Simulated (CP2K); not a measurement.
# PM6 run of C2H7B (BMe2H)

Aim: the vertical ionisation energy of C2H7B (BMe2H) at PM6, from 2 runs. 

Program for the calculation: CP2K 2026.2.

3 further runs of the same task are left out: 3 set aside as unsound or not needed.

## (1) The system as given

C2H7B has 10 atoms, charge 0, and is taken as a singlet. SMILES: `[H]B(C)C`. The coordinates come from a GFN2-xTB relaxation.

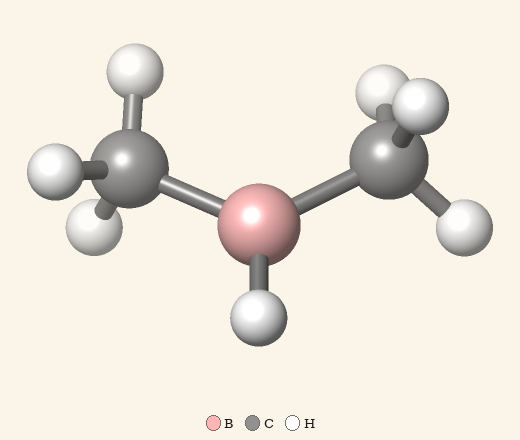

Viewed from a chosen angle; boron pink, carbon grey, hydrogen white.

## (2) Energy and forces at PM6

run.inp

```
&GLOBAL
  PROJECT_NAME run
  RUN_TYPE ENERGY_FORCE
  PRINT_LEVEL MEDIUM
&END GLOBAL
&FORCE_EVAL
  METHOD QUICKSTEP
  &DFT
    &QS
      METHOD PM6
      EPS_DEFAULT 1.0E-10
      &SE
        &COULOMB
          CUTOFF [angstrom] 50
          RC_RANGE [angstrom] 0
        &END COULOMB
        &EXCHANGE
          CUTOFF [angstrom] 50
          RC_RANGE [angstrom] 0
        &END EXCHANGE
      &END SE
    &END QS
    &POISSON
      PERIODIC NONE
      POISSON_SOLVER ANALYTIC
    &END POISSON
    &SCF
      SCF_GUESS ATOMIC
      EPS_SCF 1.0E-06
      MAX_SCF 100
      ADDED_MOS 2
      &DIAGONALIZATION
        ALGORITHM STANDARD
      &END DIAGONALIZATION
      &MIXING
        METHOD DIRECT_P_MIXING
        ALPHA 0.4
      &END MIXING
    &END SCF
    # extra output
    &PRINT
      &MOMENTS
        PERIODIC F
        REFERENCE COM
        MAX_MOMENT 1
      &END MOMENTS
      &MO ON
        ENERGIES T
        OCCUPATION_NUMBERS T
        NDIGITS 6
        &EACH
          QS_SCF 0
        &END EACH
        ADD_LAST NUMERIC
      &END MO
      &HIRSHFELD OFF
      &END HIRSHFELD
    &END PRINT
  &END DFT
  &SUBSYS
    # vacuum box
    &CELL
      ABC 13.7 13.2 12.1
      PERIODIC NONE
    &END CELL
    &COORD
      UNIT bohr
      B     -0.5789743    -0.9887236    -0.0384937
      C      2.3884248    -1.0498562     0.0390039
      H      2.9700826    -1.4861751     1.9690379
      H      3.2844763     0.7301902    -0.4622837
      H      3.1939206    -2.5332724    -1.1352908
      C     -2.0763366     1.5753324    -0.0263806
      H     -2.7872138     1.9212657    -1.9310166
      H     -0.9509858     3.2121754     0.4990011
      H     -3.7380861     1.5187351     1.1844803
      H     -1.7053078    -2.8996525    -0.0980579
    &END COORD
    &TOPOLOGY
      &CENTER_COORDINATES
      &END CENTER_COORDINATES
    &END TOPOLOGY
  &END SUBSYS
  # extra output
  &PRINT
    &FORCES ON
    &END FORCES
  &END PRINT
&END FORCE_EVAL
```

Command:

```
$ OMP_NUM_THREADS=1 cp2k.psmp -i run.inp > run.out 2>&1
```

The program printed:

```text
CP2K| version string:                                       CP2K version 2026.2
[...]
 GLOBAL| Method name                                                        CP2K
[...]
 GLOBAL| Run type                                                   ENERGY_FORCE
[...]
                             - Atoms:                                         10
[...]
                             - Spherical basis functions:                     19
[...]
 Number of electrons:                                                         18
[...]
     1 P_Mix/Diag. 0.40E+00    0.0     0.77720237        -9.0461610469 -9.05E+00
[...]
    16 DIIS/Diag.  0.29E-06    0.0     0.00000059       -14.5345684282 -1.59E-11
  *** SCF run converged in    16 steps ***
  Core-core repulsion energy [eV]:                            887.48426170646246
  Core Hamiltonian energy [eV]:                              -618.16910788483176
  Two-electron integral energy [eV]:                        -1329.64174901943261
  Electronic energy [eV]:                                   -1282.98998239454795
  Total energy [eV]:                                         -395.50572068808555
  Atomic reference energy [eV]:                               395.18953551224104
  Heat of formation [kcal/mol]:                                -7.29140394899695
[...]
 SE_DIPOLE| Moment [Debye]         -0.10926750      -0.20426046      -0.02532711
 SE_DIPOLE| Derivative [a.u.]       0.00000000       0.00000000       0.00000000
 ENERGY| Total FORCE_EVAL ( QS ) energy [hartree]            -14.534568428162125
 FORCES| Atomic forces [hartree/bohr]
 FORCES|   Atom     x               y               z               |f|
 FORCES|      1  3.05191110E-03  5.21188949E-03  2.84325036E-04   6.04638686E-03
 FORCES|      2  2.21054104E-03  1.68745813E-03  8.59968252E-04   2.91093662E-03
 FORCES|      3 -1.85633625E-03 -2.51647191E-04  3.28113196E-03   3.77824530E-03
 FORCES|      4 -1.50933647E-03  1.70332698E-03 -1.35796998E-03   2.65018902E-03
 FORCES|      5 -2.53272388E-03 -1.09090488E-03 -2.45994654E-03   3.69541617E-03
 FORCES|      6  3.65071671E-04  2.80172108E-03 -6.92071578E-04   2.90893132E-03
 FORCES|      7  7.04260875E-04 -1.65461984E-03 -3.26281055E-03   3.72554464E-03
 FORCES|      8  2.22731008E-03 -4.75054061E-04  1.20786772E-03   2.57789274E-03
 FORCES|      9  2.87596904E-04 -2.78159995E-03  2.35793553E-03   3.65785049E-03
 FORCES|     10 -2.94829507E-03 -5.15056976E-03 -2.18429858E-04   5.93873086E-03
 FORCES| Sum    -2.63677968E-16  3.33066907E-16  1.70002901E-16
 FORCES| Total atomic force                                       4.57559419E-16
[...]
```

Run time: 0.26 s. Hardware: 1 thread of Arm Neoverse V1, shared host.

## (3) The doublet cation

mol.inp

```
&GLOBAL
 PROJECT mol
 RUN_TYPE ENERGY_FORCE
 PRINT_LEVEL MEDIUM
&END GLOBAL
&FORCE_EVAL
 METHOD Quickstep
 &DFT
  CHARGE 1
  MULTIPLICITY 2
  UNRESTRICTED_KOHN_SHAM T
  &QS
   METHOD PM6
   EPS_DEFAULT 1.0E-10
   &SE
    &COULOMB
     CUTOFF [angstrom] 50
     RC_RANGE [angstrom] 0
    &END COULOMB
    &EXCHANGE
     CUTOFF [angstrom] 50
     RC_RANGE [angstrom] 0
    &END EXCHANGE
   &END SE
  &END QS
  &POISSON
   PERIODIC NONE
   POISSON_SOLVER ANALYTIC
  &END POISSON
  &SCF
   SCF_GUESS ATOMIC
   EPS_SCF 1.0E-06
   MAX_SCF 30
   &OT ON
    MINIMIZER DIIS
    PRECONDITIONER FULL_ALL
   &END OT
   &OUTER_SCF
    EPS_SCF 1.0E-06
    MAX_SCF 10
   &END OUTER_SCF
  &END SCF
  &PRINT
   &MOMENTS
    PERIODIC F
    REFERENCE COM
    MAX_MOMENT 1
   &END MOMENTS
   &MO_CUBES
    NLUMO 3
    NHOMO -1
    WRITE_CUBE F
   &END MO_CUBES
   &HIRSHFELD OFF
   &END HIRSHFELD
  &END PRINT
 &END DFT
 &SUBSYS
  &CELL
   ABC [angstrom] 13.7 13.2 12.1
   PERIODIC NONE
  &END CELL
  &COORD
   UNIT bohr
   B     -0.5789743    -0.9887236    -0.0384937
   C      2.3884248    -1.0498562     0.0390039
   H      2.9700826    -1.4861751     1.9690379
   H      3.2844763     0.7301902    -0.4622837
   H      3.1939206    -2.5332724    -1.1352908
   C     -2.0763366     1.5753324    -0.0263806
   H     -2.7872138     1.9212657    -1.9310166
   H     -0.9509858     3.2121754     0.4990011
   H     -3.7380861     1.5187351     1.1844803
   H     -1.7053078    -2.8996525    -0.0980579
  &END COORD
  &TOPOLOGY
   &CENTER_COORDINATES
   &END CENTER_COORDINATES
  &END TOPOLOGY
 &END SUBSYS
 &PRINT
  &FORCES ON
  &END FORCES
 &END PRINT
&END FORCE_EVAL
```

Command:

```
$ OMP_NUM_THREADS=1 cp2k.psmp mol.inp > mol.out
```

The program printed:

```text
CP2K| version string:                                       CP2K version 2026.2
[...]
 GLOBAL| Method name                                                        CP2K
[...]
 GLOBAL| Run type                                                   ENERGY_FORCE
[...]
                             - Atoms:                                         10
[...]
                             - Spherical basis functions:                     19
[...]
 Number of electrons:                                                          9
[...]
     1 OT DIIS     0.15E+00    0.0     0.21638831        -9.2445102061 -9.24E+00
[...]
     9 OT DIIS     0.15E+00    0.0     0.00000075       -14.1509648123 -4.18E-09
  *** SCF run converged in     9 steps ***
  Core-core repulsion energy [eV]:                            887.48426170646246
  Core Hamiltonian energy [eV]:                              -602.82942124751355
  Two-electron integral energy [eV]:                        -1339.44435181589961
  Electronic energy [eV]:                                   -1272.55159715546324
  Total energy [eV]:                                         -385.06733544900078
  Atomic reference energy [eV]:                               395.18953551224104
  Heat of formation [kcal/mol]:                               233.42349721650311
[...]
 SE_DIPOLE| Moment [Debye]          0.99268325       1.69229519       0.04488585
 SE_DIPOLE| Derivative [a.u.]       0.00000000       0.00000000       0.00000000
 *** WARNING in qs_scf_post_se.F:140 :: Printing of MO cube files not ***
 *** implemented for Semi-Empirical method.                           ***
 ENERGY| Total FORCE_EVAL ( QS ) energy [hartree]            -14.150964812459485
 FORCES| Atomic forces [hartree/bohr]
 FORCES|   Atom     x               y               z               |f|
 FORCES|      1  5.81258970E-02  9.90531718E-02  3.13779338E-03   1.14891238E-01
 FORCES|      2 -2.45781462E-02 -3.73222574E-02  5.53982494E-03   4.50302768E-02
 FORCES|      3  2.78582496E-03 -2.39138363E-03  8.35974582E-03   9.13043737E-03
 FORCES|      4 -4.95358200E-03  1.11072213E-02 -8.11577034E-03   1.46210146E-02
 FORCES|      5  8.93689719E-03 -3.57070083E-03 -5.74015318E-03   1.12056858E-02
 FORCES|      6 -2.11477157E-02 -3.99724853E-02 -7.36375592E-03   4.58175770E-02
 FORCES|      7 -3.50261222E-03  2.15560935E-03 -8.10525266E-03   9.08900791E-03
 FORCES|      8  1.24155922E-02  9.88565771E-04  7.40440273E-03   1.44896298E-02
 FORCES|      9 -7.20895386E-03  5.61750063E-03  6.05492396E-03   1.09630029E-02
 FORCES|     10 -2.08732013E-02 -3.56652417E-02 -1.17175872E-03   4.13409363E-02
 FORCES| Sum    -5.27355937E-16 -3.12250226E-16  9.88792381E-17
 FORCES| Total atomic force                                       6.20791101E-16
[...]
```

Wall time 1.4 s (1 thread of Arm Neoverse V1, shared host).

## (4) What came out

At PM6:

| quantity | value |
| --- | --- |
| singlet C2H7B: total energy | -14.53457 Eh |
| singlet C2H7B: dipole moment | 0.23 D |
| singlet C2H7B: HOMO energy | -10.67 eV |
| singlet C2H7B: LUMO energy | 0.71 eV |
| singlet C2H7B: HOMO–LUMO gap | 11.38 eV |
| singlet C2H7B: heat of formation | -7.3 kcal/mol |
| singlet C2H7B: largest force on an atom | 0.311 eV/Å |
| doublet cation: total energy | -14.15096 Eh |
| doublet cation: heat of formation at this unrelaxed shape | 233.4 kcal/mol |
| doublet cation: largest force on an atom | 5.908 eV/Å |
| vertical ionisation energy (to the doublet cation) | 10.438 eV |

What this shows: The vertical ionisation energy comes to 10.44 eV (1007 kJ/mol). The largest force (singlet C2H7B) is 0.31 eV/Å: the shape isn't a stationary point for this species at this level.
